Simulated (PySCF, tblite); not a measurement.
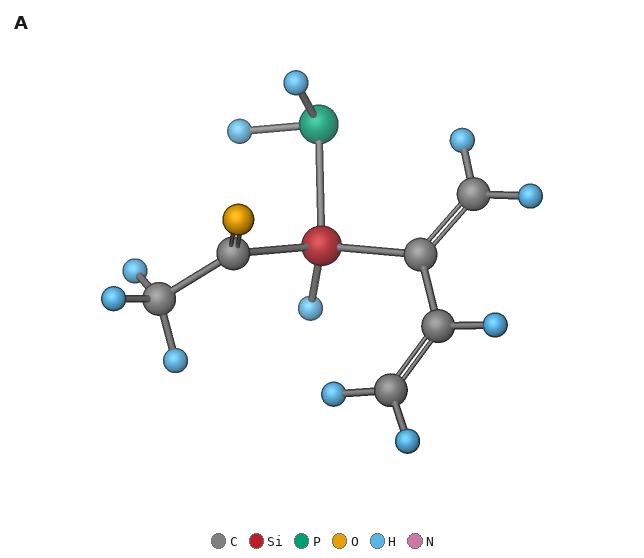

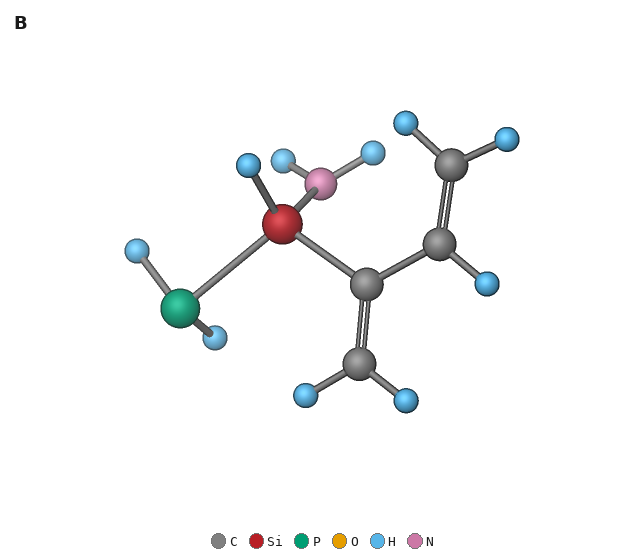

Two related species, optimised with GFN2-xTB; properties computed with PySCF 2.14.0. Both: charge 0, singlet.

Question. Identify both.

Answer. A is C6H11OPSi (C=CC(=C)[Si@H](P)C(C)=O), B is C4H10NPSi (C=CC(=C)[Si@@H](N)P).

Compare them. With PBE0/pcSseg-1: dipole moment (D), HOMO–LUMO gap (eV), HOMO energy (Kohn–Sham orbital) (eV), shielding of Si (ppm), Hirshfeld charge of Si (e), IAO charge of Si (e). With GFN2-xTB: mean Si–C length (Å), mean Si–H length (Å), mean Si–P length (Å).

| quantity | A | B |
| --- | --- | --- |
| dipole moment (D) | 1.81 | 2.08 |
| HOMO–LUMO gap (eV) | 5.48 | 5.99 |
| HOMO energy (Kohn–Sham orbital) (eV) | −6.67 | −7.00 |
| shielding of Si (ppm) | 400.8 | 367.4 |
| Hirshfeld charge of Si (e) | 0.28 | 0.33 |
| IAO charge of Si (e) | 0.63 | 0.85 |
| mean Si–C length (Å) | 1.918 | 1.894 |
| mean Si–H length (Å) | 1.474 | 1.479 |
| mean Si–P length (Å) | 2.249 | 2.250 |

Each is one conformer, and GFN2-xTB frequency runs at these geometries show minima.

The geometry is semi-empirical. Around P, Si such bond lengths and angles can be off by a tenth of an ångström or more and by several degrees, and values that hang on the shape move with them.

Wall-clock times with 17 to 20 atoms in the input: PBE0/pcSseg-1 NMR shielding in PySCF (2 runs), 50 to 84 s each. They ran on one thread of Arm Neoverse N1. The times give a sense of scale. The hosts were shared, so the times are rough.
